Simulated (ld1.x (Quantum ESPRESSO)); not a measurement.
**A TM potential for rubidium, from input to tests**

Do these settings give a usable potential? It is generated, then checked for transferability, scattering, ghosts and hardness.

The numbers are computed with ld1.x (Quantum ESPRESSO) 7.5 (PBE, scalar-relativistic, spin-unpolarised reference atom).

## Step 1: Settings

Typed settings, in words:

```json
{
 "element": "rubidium (Rb, Z = 37)",
 "type": "norm-conserving Troullier–Martins (Kleinman–Bylander form)",
 "frozen core": "[Kr]",
 "valence charge": "1",
 "reference configuration": "4d0 5s0.5 5p0.5",
 "partial waves": "5s (bound): rc 3.85 bohr; 5p (bound): rc 4.20 bohr; 4d (bound, empty): rc 4.20 bohr",
 "local potential": "the d channel",
 "core correction": "a·sin(br)/r model core inside 2.85 bohr"
}
```

An earlier all-electron run gives the scale for the radii.

All-electron outer shells of the reference configuration (PBE, scalar-relativistic, ld1.x):

| shell | level (eV) | outermost node (bohr) | outermost maximum (bohr) |
| --- | --- | --- | --- |
| 4s | -32.63 | 0.62 | 1.25 |
| 4p | -16.69 | 0.64 | 1.42 |
| 5s | -2.59 | 1.78 | 4.27 |
| 5p | -1.07 | 2.19 | 6.21 |
| 4d | -0.32 | 0.70 | 6.45 |

## Step 2: Generating the potential

Input file Rb.in:

```
 &input
   title='Rb', zed=37., rel=1, dft='PBE', iswitch=3,
   config='[Kr] 4d0 5s0.5 5p0.5',
   nld=3, rlderiv=4.55, eminld=-2.0, emaxld=5.0, deld=0.02
 /
 &inputp
   pseudotype=2, tm=.true., lloc=2,
   nlcc=.true., rcore=2.85,
   file_pseudopw='Rb.UPF', file_wfcaegen='ae.wfc', file_wfcncgen='nc.wfc', file_beta='beta', file_chi='chi'
 /
3
5S  1  0   0.50   0.00  3.85  3.85  0.0
5P  2  1   0.50   0.00  4.20  4.20  0.0
4D  3  2   0.00   0.00  4.20  4.20  0.0
 &test
   configts(1)='4d0 5s0.5 5p0.5'
 /
```

Started as:

```sh
$ ld1.x < Rb.in > Rb.out
```

What the program wrote to Rb.out (without the banner and most projector matrices):

```text
     Program LD1 v.7.5
     --------------------------- All-electron run ----------------------------

     Rb
     scalar relativistic calculation

     atomic number is 37.00
     dft =PBE   lsd =0 sic =0 latt =0  beta=0.20 tr2=1.0E-14
     Exchange-correlation= PBE
                           (   1   4   3   4   0   0   0)
     mesh =1219 r(mesh) = 100.89517 a.u. xmin = -7.00 dx = 0.01250
     1 Ry =  13.60569312 eV, c = 137.03599908

     n l     nl                  e(Ry)          e(Ha)          e(eV)
     1 0     1S 1( 2.00)     -1105.0200      -552.5100    -15034.5627
     2 0     2S 1( 2.00)      -147.6574       -73.8287     -2008.9817
     2 1     2P 1( 6.00)      -130.9002       -65.4501     -1780.9882
     3 0     3S 1( 2.00)       -21.9574       -10.9787      -298.7457
     3 1     3P 1( 6.00)       -16.5828        -8.2914      -225.6202
     4 0     4S 1( 2.00)        -2.3984        -1.1992       -32.6314
     4 1     4P 1( 6.00)        -1.2266        -0.6133       -16.6881
     3 2     3D 1(10.00)        -7.6959        -3.8479      -104.7078
     4 2     4D 1( 0.00)        -0.0236        -0.0118        -0.3218
     5 0     5S 1( 0.50)        -0.1906        -0.0953        -2.5928
     5 1     5P 1( 0.50)        -0.0789        -0.0394        -1.0732

     final scf error:  5.1E-15 reached in  35 iterations

     Etot =   -5962.342137 Ry,   -2981.171069 Ha,  -81121.797414 eV

     Ekin =    6106.419307 Ry,    3053.209654 Ha,   83082.067174 eV
     Encl =  -14367.203172 Ry,   -7183.601586 Ha, -195475.757394 eV
     Eh   =    2499.734912 Ry,    1249.867456 Ha,   34010.626099 eV
     Exc  =    -201.293184 Ry,    -100.646592 Ha,   -2738.733293 eV

     normalization and overlap integrals

     s(1S/1S) =  1.000000  <r> =   0.0403  <r2> =    0.0022  r(max) =   0.0264
     s(2S/2S) =  1.000000  <r> =   0.1778  <r2> =    0.0373  r(max) =   0.1498
     s(2P/2P) =  1.000000  <r> =   0.1551  <r2> =    0.0294  r(max) =   0.1196
     s(3S/3S) =  1.000000  <r> =   0.5105  <r2> =    0.2994  r(max) =   0.4500
     s(3P/3P) =  1.000000  <r> =   0.5187  <r2> =    0.3145  r(max) =   0.4444
     s(4S/4S) =  1.000000  <r> =   1.4550  <r2> =    2.4149  r(max) =   1.2543
     s(4P/4P) =  1.000000  <r> =   1.7229  <r2> =    3.4467  r(max) =   1.4213
     s(3D/3D) =  1.000000  <r> =   0.5253  <r2> =    0.3382  r(max) =   0.3922
     s(4D/4D) =  1.000000  <r> =   8.0789  <r2> =   83.6789  r(max) =   6.4500
     s(5S/5S) =  1.000000  <r> =   5.1945  <r2> =   31.0608  r(max) =   4.2699
     s(5P/5P) =  1.000000  <r> =   7.4348  <r2> =   63.5335  r(max) =   6.2126

     ------------------------ End of All-electron run ------------------------

     --------------------- Generating NC pseudopotential ---------------------

      Generating local pot.: lloc=2, matching radius rcloc =   4.2000

      Computing core charge for nlcc:

       r > 2.86 : true rho core
       r < 2.86 : rho core = a sin(br)/r    a=   0.68  b=   0.95

      Integrated core pseudo-charge :   2.59

      Wfc   5S  rcut= 3.816  Using Troullier-Martins method

      Wfc   5P  rcut= 4.217  Using Troullier-Martins method

     ------------------- End of pseudopotential generation -------------------

     [... the all-electron block is printed once more ...]


     Computing logarithmic derivative in   4.57383
     Computing logarithmic derivative in   4.57383
     Computing the partial wave expansion
     R is outside the sphere for l=    0 j= 0.00
     R is outside the sphere for l=    1 j= 0.00
       no projector for channel:   2

     ---------------------- Testing the pseudopotential ----------------------

     Rb
     scalar relativistic calculation

     atomic number is 37.00   valence charge is  1.00
     dft =PBE   lsd =0 sic =0 latt =0  beta=0.20 tr2=1.0E-14
     mesh =1219 r(mesh) = 100.89517 xmin = -7.00 dx = 0.01250

     n l     nl             e AE (Ry)        e PS (Ry)    De AE-PS (Ry)
     3 2     4D   1( 0.00)       -0.02365       -0.02371        0.00006
     1 0     5S   1( 0.50)       -0.19057       -0.19057        0.00000
     2 1     5P   1( 0.50)       -0.07888       -0.07888       -0.00000

     eps = 2.3E-16  iter =  3

     Etot =   -5962.342137 Ry,   -2981.171069 Ha,  -81121.797414 eV
     Etotps =    -1.537097 Ry,      -0.768549 Ha,     -20.913272 eV

     Ekin =       0.099504 Ry,       0.049752 Ha,       1.353815 eV
     Encl =      -0.397301 Ry,      -0.198650 Ha,      -5.405549 eV
     Ehrt =       0.143559 Ry,       0.071779 Ha,       1.953214 eV
     Ecxc =      -1.466411 Ry,      -0.733205 Ha,     -19.951534 eV
     (Ecc =      -1.286578 Ry,      -0.643289 Ha,     -17.504789 eV)
     Epseu=       0.083552 Ry,       0.041776 Ha,       1.136781 eV

     ---------------------- End of pseudopotential test ----------------------
```

It took 2.4 s on 1 thread of AMD EPYC 9R45, shared host. (Generation and the later configuration tests together.)

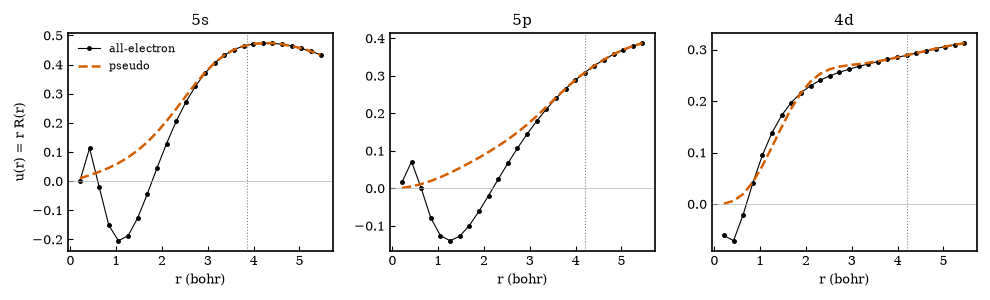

All-electron and pseudo partial waves (5s, 5p, 4d), with the matching radii dotted. The curves join 26 sampled radii, too few to resolve the innermost nodes.

## Step 3: Testing the new file in other configurations

Input file Rb.test.in:

```
 &input
   title='Rb', zed=37., rel=1, dft='PBE', iswitch=2,
   config='[Kr] 4d0 5s0.5 5p0.5'
 /
 &test
   file_pseudo='Rb.UPF', nconf=6,
   configts(1)='4d0 5s0.5 5p0.5',
   configts(2)='4d0 5s1 5p0',
   configts(3)='4d0 5s0.5 5p0',
   configts(4)='4d0 5s0 5p1',
   configts(5)='4d0.5 5s0.5 5p0',
   configts(6)='4d1 5s0 5p0'
 /
```

Started as:

```sh
$ ld1.x < Rb.test.in > Rb.test.out
```

Rb.test.out, the pseudopotential blocks:

```text
     ---------------------- Testing the pseudopotential ----------------------

     Rb
     scalar relativistic calculation

     atomic number is 37.00   valence charge is  1.00
     dft =PBE   lsd =0 sic =0 latt =0  beta=0.20 tr2=1.0E-14
     mesh =1219 r(mesh) = 100.89517 xmin = -7.00 dx = 0.01250

     n l     nl             e AE (Ry)        e PS (Ry)    De AE-PS (Ry)
     3 2     4D   1( 0.00)       -0.02365       -0.02371        0.00006
     1 0     5S   1( 0.50)       -0.19057       -0.19057        0.00000
     2 1     5P   1( 0.50)       -0.07888       -0.07888       -0.00000

     eps = 2.0E-15  iter =  3

     Etot =   -5962.342137 Ry,   -2981.171069 Ha,  -81121.797414 eV
     Etotps =    -1.537097 Ry,      -0.768549 Ha,     -20.913271 eV

     Ekin =       0.099504 Ry,       0.049752 Ha,       1.353815 eV
     Encl =      -0.397301 Ry,      -0.198650 Ha,      -5.405549 eV
     Ehrt =       0.143559 Ry,       0.071779 Ha,       1.953215 eV
     Ecxc =      -1.466411 Ry,      -0.733205 Ha,     -19.951534 eV
     (Ecc =      -1.286578 Ry,      -0.643289 Ha,     -17.504789 eV)
     Epseu=       0.083552 Ry,       0.041776 Ha,       1.136781 eV

     ---------------------- End of pseudopotential test ----------------------

     ---------------------- Testing the pseudopotential ----------------------

     Rb
     scalar relativistic calculation

     atomic number is 37.00   valence charge is  1.00
     dft =PBE   lsd =0 sic =0 latt =0  beta=0.20 tr2=1.0E-14
     mesh =1219 r(mesh) = 100.89517 xmin = -7.00 dx = 0.01250

     n l     nl             e AE (Ry)        e PS (Ry)    De AE-PS (Ry)
     3 2     4D   1( 0.00)        0.00026        0.00008        0.00018
     1 0     5S   1( 1.00)       -0.16400       -0.16349       -0.00051
     2 1     5P   1( 0.00)       -0.05503       -0.05514        0.00010

     eps = 4.9E-15  iter =  7

     Etot =   -5962.397269 Ry,   -2981.198635 Ha,  -81122.547526 eV
     Etotps =    -1.592089 Ry,      -0.796044 Ha,     -21.661470 eV
     dEtot_ae =      -0.055132 Ry
     dEtot_ps =      -0.054992 Ry,   Delta E=      -0.000141 Ry

     Ekin =       0.090941 Ry,       0.045471 Ha,       1.237320 eV
     Encl =      -0.474190 Ry,      -0.237095 Ha,      -6.451683 eV
     Ehrt =       0.171824 Ry,       0.085912 Ha,       2.337780 eV
     Ecxc =      -1.509528 Ry,      -0.754764 Ha,     -20.538179 eV
     (Ecc =      -1.286578 Ry,      -0.643289 Ha,     -17.504789 eV)
     Epseu=       0.128865 Ry,       0.064432 Ha,       1.753292 eV

     ---------------------- End of pseudopotential test ----------------------

     ---------------------- Testing the pseudopotential ----------------------

     Rb
     scalar relativistic calculation

     atomic number is 37.00   valence charge is  1.00
     dft =PBE   lsd =0 sic =0 latt =0  beta=0.20 tr2=1.0E-14
     mesh =1219 r(mesh) = 100.89517 xmin = -7.00 dx = 0.01250

     n l     nl             e AE (Ry)        e PS (Ry)    De AE-PS (Ry)
     3 2     4D   1( 0.00)       -0.12104       -0.12100       -0.00003
     1 0     5S   1( 0.50)       -0.30291       -0.30300        0.00008
     2 1     5P   1( 0.00)       -0.16522       -0.16551        0.00029

     eps = 4.8E-15  iter =  4

     Etot =   -5962.281266 Ry,   -2981.140633 Ha,  -81120.969215 eV
     Etotps =    -1.476201 Ry,      -0.738100 Ha,     -20.084736 eV
     dEtot_ae =       0.060872 Ry
     dEtot_ps =       0.060896 Ry,   Delta E=      -0.000025 Ry

     Ekin =       0.059438 Ry,       0.029719 Ha,       0.808694 eV
     Encl =      -0.255807 Ry,      -0.127904 Ha,      -3.480438 eV
     Ehrt =       0.046997 Ry,       0.023499 Ha,       0.639433 eV
     Ecxc =      -1.402935 Ry,      -0.701468 Ha,     -19.087907 eV
     (Ecc =      -1.286578 Ry,      -0.643289 Ha,     -17.504789 eV)
     Epseu=       0.076107 Ry,       0.038053 Ha,       1.035482 eV

     ---------------------- End of pseudopotential test ----------------------

     ---------------------- Testing the pseudopotential ----------------------

     Rb
     scalar relativistic calculation

     atomic number is 37.00   valence charge is  1.00
     dft =PBE   lsd =0 sic =0 latt =0  beta=0.20 tr2=1.0E-14
     mesh =1219 r(mesh) = 100.89517 xmin = -7.00 dx = 0.01250

     n l     nl             e AE (Ry)        e PS (Ry)    De AE-PS (Ry)
     3 2     4D   1( 0.00)       -0.04535       -0.04545        0.00010
     1 0     5S   1( 0.00)       -0.21400       -0.21405        0.00004
     2 1     5P   1( 1.00)       -0.09887       -0.09872       -0.00015

     eps = 5.1E-16  iter =  9

     Etot =   -5962.285541 Ry,   -2981.142770 Ha,  -81121.027377 eV
     Etotps =    -1.480431 Ry,      -0.740215 Ha,     -20.142285 eV
     dEtot_ae =       0.056597 Ry
     dEtot_ps =       0.056666 Ry,   Delta E=      -0.000070 Ry

     Ekin =       0.109645 Ry,       0.054823 Ha,       1.491800 eV
     Encl =      -0.329622 Ry,      -0.164811 Ha,      -4.484733 eV
     Ehrt =       0.125128 Ry,       0.062564 Ha,       1.702454 eV
     Ecxc =      -1.432000 Ry,      -0.716000 Ha,     -19.483352 eV
     (Ecc =      -1.286578 Ry,      -0.643289 Ha,     -17.504789 eV)
     Epseu=       0.046418 Ry,       0.023209 Ha,       0.631546 eV

     ---------------------- End of pseudopotential test ----------------------

     ---------------------- Testing the pseudopotential ----------------------

     Rb
     scalar relativistic calculation

     atomic number is 37.00   valence charge is  1.00
     dft =PBE   lsd =0 sic =0 latt =0  beta=0.20 tr2=1.0E-14
     mesh =1219 r(mesh) = 100.89517 xmin = -7.00 dx = 0.01250

     n l     nl             e AE (Ry)        e PS (Ry)    De AE-PS (Ry)
     3 2     4D   1( 0.50)       -0.02851       -0.02939        0.00088
     1 0     5S   1( 0.50)       -0.19432       -0.19533        0.00101
     2 1     5P   1( 0.00)       -0.08104       -0.08187        0.00083

     eps = 7.9E-15  iter = 16

     Etot =   -5962.315180 Ry,   -2981.157590 Ha,  -81121.430648 eV
     Etotps =    -1.510163 Ry,      -0.755082 Ha,     -20.546815 eV
     dEtot_ae =       0.026957 Ry
     dEtot_ps =       0.026934 Ry,   Delta E=       0.000023 Ry

     Ekin =       0.182122 Ry,       0.091061 Ha,       2.477893 eV
     Encl =      -0.421398 Ry,      -0.210699 Ha,      -5.733405 eV
     Ehrt =       0.133074 Ry,       0.066537 Ha,       1.810558 eV
     Ecxc =      -1.471173 Ry,      -0.735586 Ha,     -20.016324 eV
     (Ecc =      -1.286578 Ry,      -0.643289 Ha,     -17.504789 eV)
     Epseu=       0.067212 Ry,       0.033606 Ha,       0.914464 eV

     ---------------------- End of pseudopotential test ----------------------

     ---------------------- Testing the pseudopotential ----------------------

     Rb
     scalar relativistic calculation

     atomic number is 37.00   valence charge is  1.00
     dft =PBE   lsd =0 sic =0 latt =0  beta=0.20 tr2=1.0E-14
     mesh =1219 r(mesh) = 100.89517 xmin = -7.00 dx = 0.01250

     n l     nl             e AE (Ry)        e PS (Ry)    De AE-PS (Ry)
     3 2     4D   1( 1.00)       -0.04597       -0.04633        0.00036
     1 0     5S   1( 0.00)       -0.21044       -0.21093        0.00049
     2 1     5P   1( 0.00)       -0.09738       -0.09782        0.00044

     eps = 5.8E-15  iter = 20

     Etot =   -5962.232612 Ry,   -2981.116306 Ha,  -81120.307241 eV
     Etotps =    -1.427522 Ry,      -0.713761 Ha,     -19.422431 eV
     dEtot_ae =       0.109526 Ry
     dEtot_ps =       0.109575 Ry,   Delta E=      -0.000049 Ry

     Ekin =       0.323960 Ry,       0.161980 Ha,       4.407700 eV
     Encl =      -0.409484 Ry,      -0.204742 Ha,      -5.571307 eV
     Ehrt =       0.115994 Ry,       0.057997 Ha,       1.578173 eV
     Ecxc =      -1.457992 Ry,      -0.728996 Ha,     -19.836997 eV
     (Ecc =      -1.286578 Ry,      -0.643289 Ha,     -17.504789 eV)

     ---------------------- End of pseudopotential test ----------------------
```

Energies count from the reference configuration 4d0 5s0.5 5p0.5; the error is all-electron less pseudo.

```csv
valence configuration,charge,ΔE all-electron (eV),error AE − PS (meV)
4d0 5s1 5p0,0,-0.750,-1.9
4d0 5s0.5 5p0,+0.5,0.828,-0.3
4d0 5s0 5p1,0,0.770,-1.0
4d0.5 5s0.5 5p0,0,0.367,+0.3
4d1 5s0 5p0,0,1.490,-0.7
```

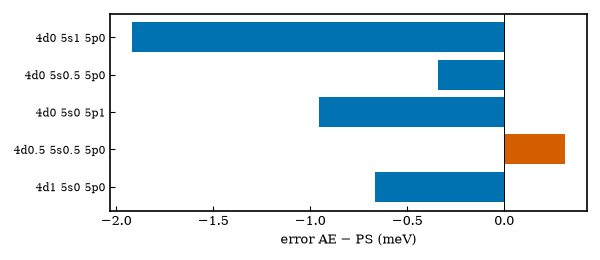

Error of the potential in each test configuration.

## Step 4: Does it scatter like the atom?

Taken from the files of the generation run. The phase is arctan(r·u′/u) with u = r·R, unwrapped, with energies in Ry. A pole is an energy at which the radial function vanishes at the test radius. The pseudo phase is shifted by a multiple of π to meet the all-electron one at the reference energy. Levels narrower than the energy grid can be missing from the poles. The last column is the largest difference on the grid between −1 and +1 Ry.

| channel | radius (bohr) | reference (Ry) | poles AE | poles PS | window around the reference with phases within 0.05 rad (Ry) | largest difference near zero (rad) |
| --- | --- | --- | --- | --- | --- | --- |
| s | 4.57 | -0.19 | 0.43, 3.17 | -0.45, 0.44, 2.90 | -0.4 to 1.4 | 3.138 |
| p | 4.57 | -0.08 | -1.22, 0.94, 3.82 | 0.29, 1.22, 3.93 | -1.1 to 0.0 | 3.053 |
| d | 4.57 | -0.02 | 0.29, 2.04 | 0.30, 2.36 | below 0.6 | 0.317 |

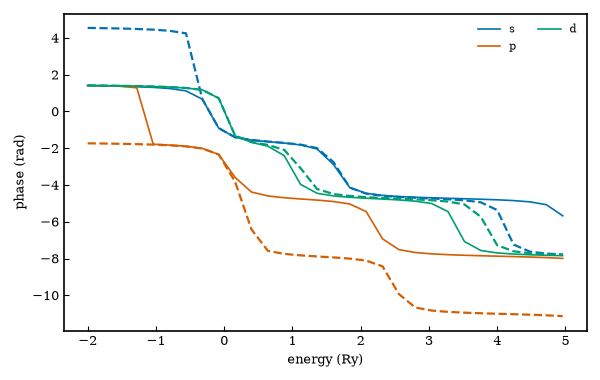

All-electron (solid) and pseudo (dashed) phases against energy.

## Step 5: Plane-wave convergence, by spherical Bessel functions

This step uses the generator's waves and projectors in a separate script. Basis: spherical Bessel functions vanishing at 20 bohr, q² up to the cutoff; potential fixed at the reference.

All-electron valence levels (Ry): 5s -0.1906, 5p -0.0789, 4d -0.0237. The lowest levels of each channel (Ry) by cutoff; the last column sums, over occupied levels, occupation times the distance from the level at 400 Ry. A positive value at high cutoff is not a bound level.

```tsv
cutoff (Ry)	s #1	s #2	p #1	d #1	f #1	Σ f·Δε (mRy)
6	-0.3501	-0.1900	-0.0785	-0.0188	0.0622	0.3
8	-0.4467	-0.1905	-0.0785	-0.0217	0.0622	0.0
10	-0.4523	-0.1905	-0.0785	-0.0221	0.0622	0.0
400	-0.4533	-0.1906	-0.0785	-0.0221	0.0622	0.0
```

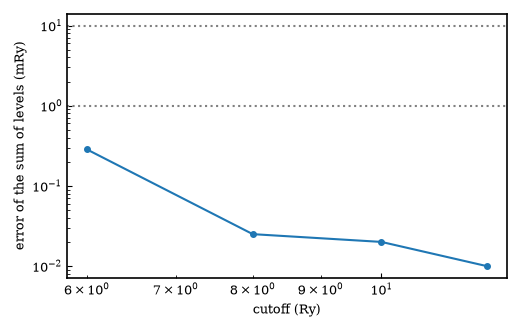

Occupation-weighted error of the valence levels against the cutoff; the dotted lines mark 10 and 1 mRy.

The sum stays within 10 mRy from 6 Ry or less and within 1 mRy from 6 Ry or less. The sum leaves out empty levels, which can need more. Ghost test: ghost state, bound below the all-electron valence or empty levels of the same l: s at -6.2 eV.

## Step 6: Outcome

| quantity | value |
| --- | --- |
| cutoffs for 10 and 1 mRy, occupied levels | 6 Ry or less and 6 Ry or less |
| bound ghosts | s at -6.17 eV |
| largest test error (AE − PS) | -1.9 meV, for 4d0 5s1 5p0 |
| largest phase difference near zero energy, channels read | 3.138 rad |

A bound ghost (s) makes it unfit for use: electrons can fall into a state that the atom doesn't have. The worst unpolarised test, 4d0 5s1 5p0, is off by 1.9 meV on 0.8 eV; by total energies transferability rates as very good. Atomic tests can pass in spite of a ghost, since they solve only for the levels asked. It counts as soft on the atom at that tolerance, with 6 Ry or less needed at the looser tolerance. Of the channels read, s scatters worst near zero energy, by up to 3.14 rad. A step near π is an extra or missing state, not a misfit of shape. The pseudo curves have poles with no partner nearby in the atom's: s at -0.45 Ry, p at 0.29 Ry. At positive energy that is a spurious or a displaced resonance. All of this concerns the isolated atom, not yet a solid.
